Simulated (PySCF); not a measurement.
# cis-Ti(NCMe)2F4: NMR shifts, electronic excitations, spin-spin couplings and core binding energies at several levels of theory

How much do the NMR shifts, electronic excitations, spin-spin couplings and core binding energies of cis-Ti(NCMe)2F4 (`CC#[N]->[Ti]([F])([F])([F])([F])<-[N]#CC`) depend on the level of theory, and what does each level cost?

Programs: PySCF 2.14.0, with density-fitted response routines of our own. Each step states its level of theory. These are calculated values for one molecule in the gas phase, unless marked as measured. Atoms are numbered from 0 throughout.

**1. Starting geometry**

17 atoms, charge 0, multiplicity 1; geometry from: GFN2-xTB. The atoms were then displaced at random by about 0.03 Å, so the start is not that level's minimum.

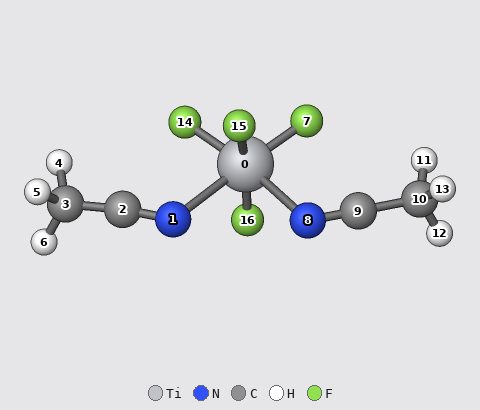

As it starts; titanium light grey, nitrogen blue, carbon grey, hydrogen white, fluorine green, atoms numbered; sticks join atoms by distance.

**2. Geometry optimisation at PBE0-D3(BJ)/def2-SVP**

Job settings and geometry (Å):

```
{"job": {"xc": "PBE0", "basis": "def2-SVP", "d3": "d3bj", "grid": 1, "maxiter": 40, "shake": 0.03, "kind": "geom"}, "charge": 0, "multiplicity": 1}
Ti    -0.417770    -0.091170    -0.541750
N     -0.523670     0.134460     1.696550
C     -1.567910     0.068250     2.232950
C     -2.646340    -0.007380     2.952630
H     -3.552340    -0.149390     2.196640
H     -2.922470     0.908670     3.533960
H     -2.705210    -0.884340     3.627190
F     -0.182020    -0.107520    -2.289490
N      1.765850     0.224870    -0.260540
C      2.377960     0.102820    -1.252190
C      3.126740    -0.022820    -2.453460
H      2.472520    -0.105070    -3.293710
H      3.695100    -0.873000    -2.457170
H      3.723670     0.878700    -2.598700
F     -2.224110    -0.210070    -0.484600
F     -0.388470     1.751020    -0.386690
F     -0.060050    -1.618630    -0.161360
```

Launch:

```sh
$ OMP_NUM_THREADS=2 python probes_run.py task.json out
```

This one command runs all jobs of the session in turn.

What it wrote:

```text
step   0  E = -1513.08212124  max force = 0.171375
step   1  E = -1513.12810723  max force = 0.058785
step   2  E = -1513.13531083  max force = 0.014649
step   3  E = -1513.13115286  max force = 0.027854
step   4  E = -1513.13899761  max force = 0.012316
step   5  E = -1513.13936736  max force = 0.004795
step   6  E = -1513.14047034  max force = 0.003841
step   7  E = -1513.14103329  max force = 0.003566
step   8  E = -1513.14231862  max force = 0.009000
step   9  E = -1513.14341291  max force = 0.009120
step  10  E = -1513.14409878  max force = 0.004909
step  11  E = -1513.14457440  max force = 0.003733
step  12  E = -1513.14492954  max force = 0.002750
step  13  E = -1513.14523546  max force = 0.002552
step  14  E = -1513.14544401  max force = 0.001838
step  15  E = -1513.14575508  max force = 0.002161
step  16  E = -1513.14598174  max force = 0.002202
step  17  E = -1513.14637999  max force = 0.001631
step  18  E = -1513.14663751  max force = 0.001581
step  19  E = -1513.14687144  max force = 0.003034
step  20  E = -1513.14700824  max force = 0.003041
step  21  E = -1513.14703387  max force = 0.001401
step  22  E = -1513.14707255  max force = 0.001440
step  23  E = -1513.14711125  max force = 0.001626
step  24  E = -1513.14714705  max force = 0.001472
step  25  E = -1513.14718772  max force = 0.001044
step  26  E = -1513.14721526  max force = 0.000943
step  27  E = -1513.14722386  max force = 0.001039
step  28  E = -1513.14722173  max force = 0.000786
step  29  E = -1513.14722217  max force = 0.000802
step  30  E = -1513.14722831  max force = 0.000649
step  31  E = -1513.14722861  max force = 0.000533
step  32  E = -1513.14723341  max force = 0.000482
step  33  E = -1513.14724279  max force = 0.000456
step  34  E = -1513.14725383  max force = 0.000459
step  35  E = -1513.14726714  max force = 0.000524
step  36  E = -1513.14727819  max force = 0.000621
step  37  E = -1513.14728375  max force = 0.000701
step  38  E = -1513.14729353  max force = 0.000702
step  39  E = -1513.14732297  max force = 0.000678
step  40  E = -1513.14734743  max force = 0.000685
optimisation not converged
```

Wall time 6.9 min (2 threads of Intel Xeon 6975P-C, shared host); peak memory 1.1 GiB.

Relaxation path: (not every step is listed) (the energy doesn't fall at every step)

```tsv
step	energy from step 0 (eV)	largest force component (eV/Å)
0	0.0000	8.8125
1	-1.2513	3.0228
2	-1.4474	0.7533
3	-1.3342	1.4323
4	-1.5477	0.6333
5	-1.5577	0.2466
6	-1.5878	0.1975
7	-1.6031	0.1834
8	-1.6381	0.4628
10	-1.6865	0.2524
12	-1.7091	0.1414
14	-1.7231	0.0945
16	-1.7377	0.1132
18	-1.7556	0.0813
20	-1.7657	0.1564
22	-1.7674	0.0740
24	-1.7694	0.0757
26	-1.7713	0.0485
28	-1.7715	0.0404
30	-1.7717	0.0334
32	-1.7718	0.0248
34	-1.7723	0.0236
35	-1.7727	0.0269
36	-1.7730	0.0319
37	-1.7732	0.0360
38	-1.7734	0.0361
39	-1.7742	0.0349
40	-1.7749	0.0352
```

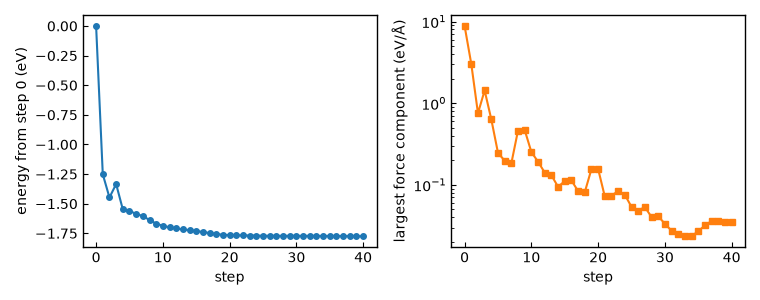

Energy and force, step by step.

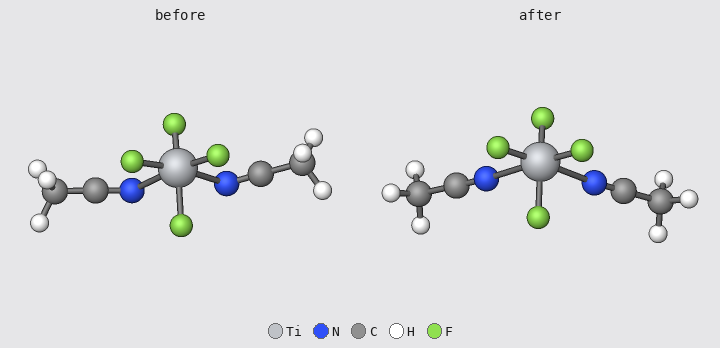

The geometry before (left) and after (right).

Close pairs (by a distance rule), those that changed most:

```tsv
bond	before (Å)	after (Å)	change (Å)
Ti0–N8	2.224	2.394	+0.170
Ti0–F16	1.614	1.771	+0.156
C2–C3	1.299	1.449	+0.151
Ti0–N1	2.252	2.396	+0.144
C3–H4	1.188	1.099	-0.089
Ti0–F15	1.849	1.770	-0.079
C10–H12	1.023	1.099	+0.076
Ti0–F14	1.811	1.741	-0.070
```

The final coordinates are the input of the step that follows.

The optimisation stopped before it met its thresholds, so this geometry is not quite a stationary point, and what follows inherits that.

```tsv
at the end point	value
rotational constants (GHz, main isotopes)	0.936, 0.569, 0.419
dipole moment (D)	9.01
```

**3. Shielding tensors: PBE0/pcSseg-2+pcSseg-1**

Job settings and geometry (Å):

```
{"job": {"kind": "nmr", "xc": "PBE0", "basis": {"default": "pcSseg-1", "Ti": "pcSseg-2"}}, "charge": 0, "multiplicity": 1}
Ti    -1.192024    -0.298881    -1.540013
N     -1.484449    -0.280896     0.837903
C     -1.818577    -0.292325     1.939975
C     -2.247754    -0.316821     3.324237
H     -3.345852    -0.290969     3.370300
H     -1.847393     0.555821     3.859060
H     -1.891015    -1.235109     3.811567
F     -0.860637    -0.293820    -3.248890
N      1.139189     0.197348    -1.315869
C      2.270600     0.407439    -1.362332
C      3.691554     0.680297    -1.435487
H      3.984944     0.829975    -2.484414
H      4.260371    -0.164958    -1.023121
H      3.930565     1.589113    -0.865416
F     -2.895345    -0.659138    -1.561527
F     -1.210511     1.434885    -1.182716
F     -0.512186    -1.862563    -1.062997
```

Level: GIAO PBE0/pcSseg-1 Ti:pcSseg-2 NMR shielding, non-relativistic, gas phase.

What it wrote:

```text
coarse grid: 74448 points
cycle   1  E = -1513.2965728656  dE =  7.163e-01  |g| = 1.553e+00  |ddm| = 3.750e+00
cycle   2  E = -1505.4225885779  dE =  7.874e+00  |g| = 8.228e+00  |ddm| = 2.904e+00
cycle   3  E = -1513.5106195765  dE = -8.088e+00  |g| = 1.124e+00  |ddm| = 2.037e+00
cycle   4  E = -1513.6676279339  dE = -1.570e-01  |g| = 6.141e-01  |ddm| = 7.806e-01
cycle   5  E = -1513.7330217472  dE = -6.539e-02  |g| = 1.414e-01  |ddm| = 2.989e-01
cycle   6  E = -1513.7365799269  dE = -3.558e-03  |g| = 3.132e-02  |ddm| = 7.216e-02
cycle   7  E = -1513.7366798738  dE = -9.995e-05  |g| = 1.854e-02  |ddm| = 2.006e-02
cycle   8  E = -1513.7367328225  dE = -5.295e-05  |g| = 1.894e-03  |ddm| = 9.643e-03
cycle   9  E = -1513.7367334898  dE = -6.673e-07  |g| = 6.052e-04  |ddm| = 1.540e-03
final grid: 158720 points
cycle  10  E = -1513.7365347811  dE =  8.067e-10  |g| = 1.144e-03  |ddm| = 1.609e-03
cycle  11  E = -1513.7365336922  dE =  1.089e-06  |g| = 2.812e-03  |ddm| = 1.660e-03
cycle  12  E = -1513.7365350043  dE = -1.312e-06  |g| = 2.600e-04  |ddm| = 1.179e-03
cycle  13  E = -1513.7365350178  dE = -1.352e-08  |g| = 7.185e-05  |ddm| = 1.806e-04
cycle  14  E = -1513.7365350187  dE = -8.909e-10  |g| = 1.421e-05  |ddm| = 3.998e-05
converged SCF energy = -1513.7365350187

GIAO shielding tensors (ppm)
atom      isotropic    diamagn.    paramagn.     s11        s22        s33       span
  0 Ti     116.995    1605.711   -1488.716     27.024     35.954    288.006    260.983
  1 N       -6.008     339.948    -345.956   -170.824   -162.436    315.235    486.059
  2 C       65.664     272.586    -206.922    -44.665    -39.979    281.636    326.301
  3 C      183.162     248.881     -65.719    175.535    175.606    198.346     22.811
  4 H       29.201      24.678       4.523     24.554     27.032     36.016     11.462
  5 H       29.345      28.398       0.947     24.719     27.327     35.991     11.272
  6 H       29.299      27.440       1.860     24.686     27.223     35.989     11.304
  7 F     -154.096     474.442    -628.538   -458.911   -332.971    329.593    788.503
  8 N       -5.896     339.962    -345.858   -170.735   -162.107    315.154    485.889
  9 C       65.788     272.614    -206.826    -44.471    -39.751    281.586    326.057
 10 C      183.229     248.825     -65.596    175.645    175.659    198.383     22.738
 11 H       29.202      24.520       4.682     24.553     27.020     36.032     11.479
 12 H       29.319      27.761       1.558     24.709     27.245     36.002     11.293
 13 H       29.329      28.218       1.110     24.709     27.301     35.976     11.267
 14 F     -153.519     474.501    -628.020   -456.351   -332.777    328.570    784.921
 15 F     -104.892     477.618    -582.510   -317.177   -281.886    284.387    601.563
 16 F     -105.410     477.689    -583.099   -317.179   -282.104    283.053    600.232
```

It took 45 s on 2 threads of Intel Xeon 6975P-C, shared host; peak memory 2.1 GiB.

Shifts follow as δ = σ(reference) − σ, with reference shieldings (ppm) from runs at the same level and on the same kind of geometry: ¹H TMS 31.27, ¹³C TMS 184.4, ¹⁹F CFCl3 177.2, ¹⁵N NH3 265.7, ⁴⁹Ti TiCl4 -940. The references are single molecules in the gas phase, so shifts against H2O, NH3, PH3, H3PO4 or CFCl3 are not on the usual liquid scales and can be off by tens of ppm. Atoms listed in one row are averaged.

```tsv
atoms	environment	σ (ppm)	δ (ppm)
C2, C9	carbon bonded to C, N	65.7	118.7
C3, C10	carbon bonded to C, 3 H	183.2	1.2
H4, H5, H6, H11, H12, H13	hydrogen on a carbon bonded to C	29.28	1.98
Ti0	Ti bonded to 4 F, 2 N	117	-1057
N1, N8	nitrogen bonded to C, Ti	-6.0	271.6
F7, F14	fluorine bonded to Ti	-153.8	331.1
F15, F16	fluorine bonded to Ti	-105.2	282.4
```

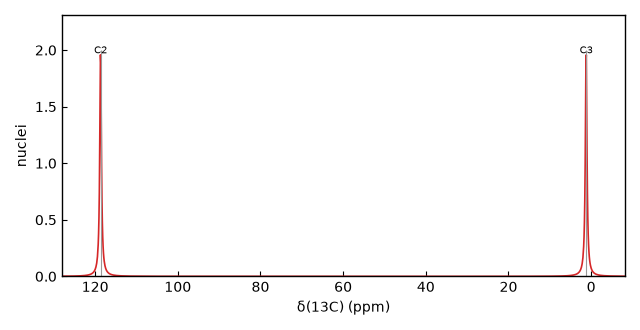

¹³C lines at the computed shifts, without couplings. Lines are broadened to a width of 0.47 ppm (Lorentzian).

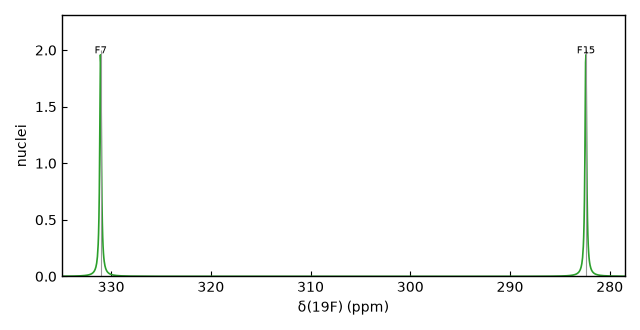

¹⁹F lines at the computed shifts, without couplings. Lines are broadened to a width of 0.19 ppm (Lorentzian).

The run also stored atomic charges by several schemes (e):

```tsv
atoms	Mulliken	IAO	Hirshfeld	ESP fit
Ti0	1.43	1.64	0.62	1.28
N1, N8	-0.41	-0.22	-0.12	-0.43
C2, C9	0.15	0.21	0.15	0.51
C3, C10	-0.21	-0.45	-0.06	-0.59
F7, F14	-0.37	-0.45	-0.25	-0.36
F15, F16	-0.41	-0.49	-0.28	-0.40
```

Mulliken charges:

Ti0 1.43; N1 -0.41; C2 0.15; C3 -0.21; H4 0.18; H5 0.18; H6 0.18; F7 -0.37; N8 -0.41; C9 0.15; C10 -0.21; H11 0.18; H12 0.18; H13 0.18; F14 -0.37; F15 -0.41; F16 -0.41

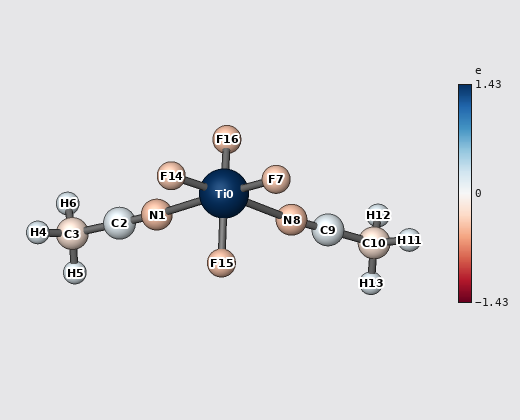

Mulliken charges, as colours on the atoms.

Mayer bond orders: Ti0–N1 0.12, Ti0–F7 1.03, Ti0–N8 0.12, Ti0–F14 1.03, Ti0–F15 0.97, Ti0–F16 0.97, N1–C2 2.89, C2–C3 1.04, N8–C9 2.90, C9–C10 1.04.

With diffuse functions Mulliken charges and Mayer bond orders lose their meaning; the other schemes are steadier.

Orbitals, density, ELF and potential are computed afterwards from the orbital file.

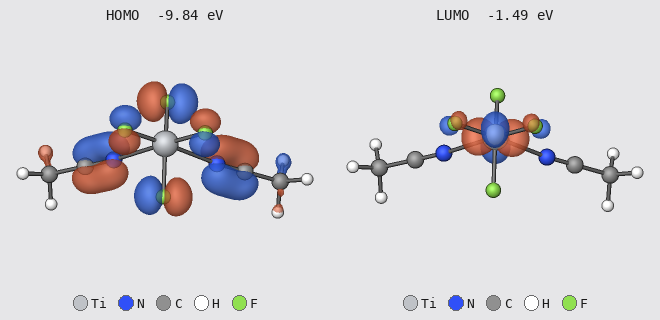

Frontier orbitals at PBE0/pcSseg-2+pcSseg-1; each surface holds 70 % of the orbital's density, blue and red mark the sign.

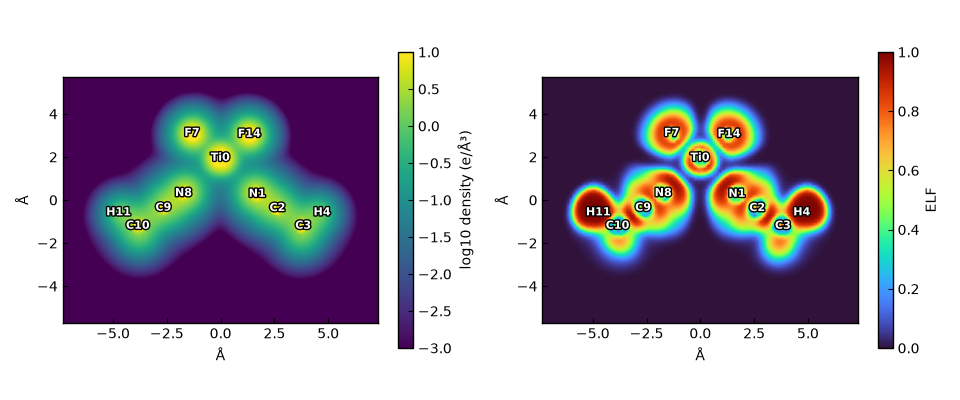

Density (left) and ELF (right) in a plane through or near 11 of the atoms.

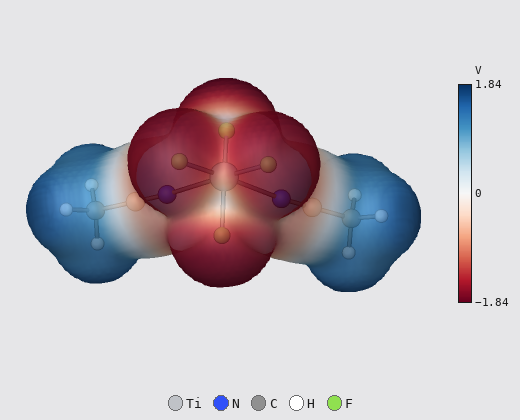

The potential that a unit positive charge feels on the 0.002 e/bohr³ surface, from -1.84 V near F16 to 1.71 V near H5.

**4. Ultraviolet spectrum: CAM-B3LYP/def2-SVPD**

Settings changed since step 3:

```diff
@@ -1,2 +1,2 @@
-{"job": {"kind": "nmr", "xc": "PBE0", "basis": {"default": "pcSseg-1", "Ti": "pcSseg-2"}}, "charge": 0, "multiplicity": 1}
+{"job": {"kind": "uv", "xc": "CAM-B3LYP", "basis": "def2-SVPD", "ip": false, "nstates": 15}, "charge": 0, "multiplicity": 1}
 Ti    -1.192024    -0.298881    -1.540013
```

With the program's defaults for keys left out, this is: TDDFT CAM-B3LYP/def2-SVPD, vertical, gas phase, core orbitals frozen in the response.

What it wrote:

```text
coarse grid: 74448 points
cycle   1  E = -1513.4112968197  dE =  6.736e-01  |g| = 1.509e+00  |ddm| = 9.977e+00
cycle   2  E = -1509.3903355132  dE =  4.021e+00  |g| = 5.629e+00  |ddm| = 8.636e+00
cycle   3  E = -1513.7930742967  dE = -4.403e+00  |g| = 7.742e-01  |ddm| = 6.807e+00
cycle   4  E = -1513.8776281913  dE = -8.455e-02  |g| = 3.981e-01  |ddm| = 1.401e+00
cycle   5  E = -1513.9055722586  dE = -2.794e-02  |g| = 9.256e-02  |ddm| = 3.780e-01
cycle   6  E = -1513.9073539917  dE = -1.782e-03  |g| = 1.323e-02  |ddm| = 2.600e-01
cycle   7  E = -1513.9073762270  dE = -2.224e-05  |g| = 9.859e-03  |ddm| = 3.675e-02
cycle   8  E = -1513.9073922160  dE = -1.599e-05  |g| = 1.703e-03  |ddm| = 8.605e-03
cycle   9  E = -1513.9073928200  dE = -6.040e-07  |g| = 3.685e-04  |ddm| = 4.266e-03
final grid: 158720 points
cycle  10  E = -1513.9071659792  dE = -1.062e-07  |g| = 6.400e-04  |ddm| = 4.976e-03
cycle  11  E = -1513.9071658016  dE =  1.776e-07  |g| = 1.206e-03  |ddm| = 2.321e-03
cycle  12  E = -1513.9071660511  dE = -2.494e-07  |g| = 8.822e-05  |ddm| = 1.722e-03
cycle  13  E = -1513.9071660527  dE = -1.612e-09  |g| = 3.704e-05  |ddm| = 2.258e-04
cycle  14  E = -1513.9071660530  dE = -2.851e-10  |g| = 1.476e-05  |ddm| = 5.623e-05
converged SCF energy = -1513.9071660530

Static polarisability (au): isotropic 94.086, principal 76.978 92.218 113.063

Singlet excitations
state   eV       nm        f      main configurations
  1   6.6993    185.1   0.00000   H->L 0.58, H-7->L 0.38
  2   6.7852    182.7   0.00070   H-1->L 0.58, H-6->L 0.27
  3   6.7896    182.6   0.00032   H-4->L 0.77, H-2->L 0.12
  4   6.8175    181.9   0.00027   H-3->L 0.72, H-5->L 0.15
  5   7.0307    176.3   0.00018   H-3->L+1 0.33, H-1->L+1 0.25, H-6->L+1 0.15
  6   7.0369    176.2   0.00015   H-3->L+1 0.47, H-1->L+1 0.16, H-6->L+1 0.12
  7   7.2435    171.2   0.00318   H-4->L+1 0.33, H-9->L 0.27, H-6->L 0.16
  8   7.2570    170.8   0.00600   H-8->L 0.22, H-6->L+1 0.15, H-2->L 0.15
  9   7.2604    170.8   0.00252   H-9->L 0.36, H-4->L+1 0.23, H-6->L 0.10
 10   7.3567    168.5   0.00023   H-8->L+1 0.57, H-2->L+1 0.33
 11   7.3699    168.2   0.00296   H->L+1 0.45, H-7->L+1 0.26, H-1->L+2 0.13
 12   7.4601    166.2   0.00000   H-4->L+2 0.82, H-2->L+2 0.09
 13   7.5326    164.6   0.00005   H-7->L 0.28, H->L 0.18, H->L+6 0.13
 14   7.5714    163.8   0.00059   H-6->L+2 0.41, H-1->L+2 0.29
 15   7.5736    163.7   0.00232   H-9->L+1 0.39, H->L+2 0.26, H-7->L+2 0.13

Triplet excitations (Tamm-Dancoff, eV): 6.3273 6.3434 6.5509 6.5953
```

Wall time 84 s (2 threads of Intel Xeon 6975P-C, shared host); peak memory 2 GiB.

Frontier orbitals and where they lie:

```tsv
orbital	eV	atoms
HOMO−3	-11.60	F15 34 %, F16 30 %, N8 11 %
HOMO−2	-11.58	N1 18 %, N8 18 %, C9 12 %
HOMO−1	-11.45	F16 17 %, N1 15 %, F15 14 %
HOMO	-11.40	F16 16 %, N8 16 %, N1 14 %
LUMO	-0.56	Ti0 73 %, F7 7 %, F14 7 %
LUMO+1	-0.10	Ti0 77 %, F15 6 %, F16 6 %
LUMO+2	0.32	Ti0 75 %, F16 8 %, F15 8 %
```

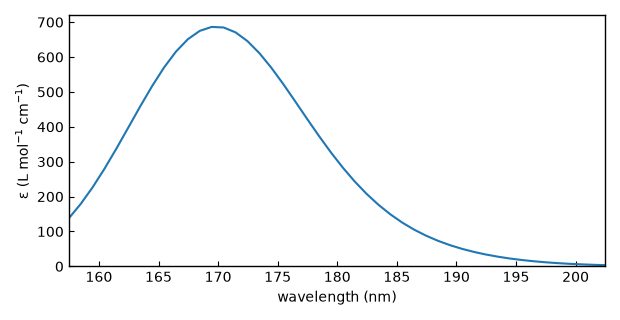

Absorption spectrum: each of the 15 states is a Gaussian band of 0.4 eV half-width at 1/e. Beyond the last state computed it falls off for lack of states.

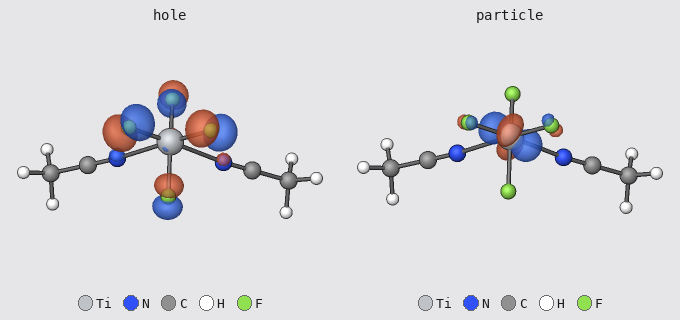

Leading natural transition orbitals of singlet state 8: the electron leaves the hole (left) for the particle orbital (right).

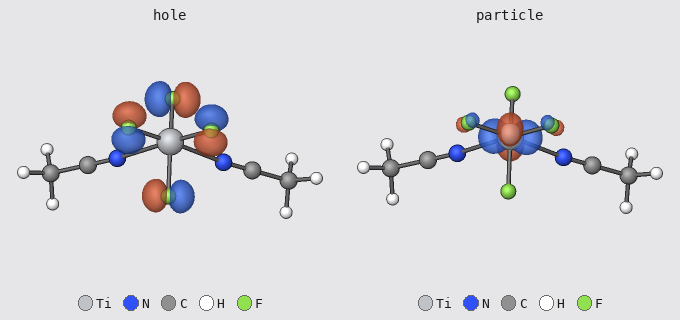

Leading natural transition orbitals of singlet state 1: the electron leaves the hole (left) for the particle orbital (right).

Ground-state properties from the same run:

```tsv
property	computed
dipole moment (D)	9.23
polarisability (Å³)	13.94
HOMO–LUMO gap (eV)	10.84
−ε(HOMO) (eV)	11.40
```

(Continued in part 2 of 3.)
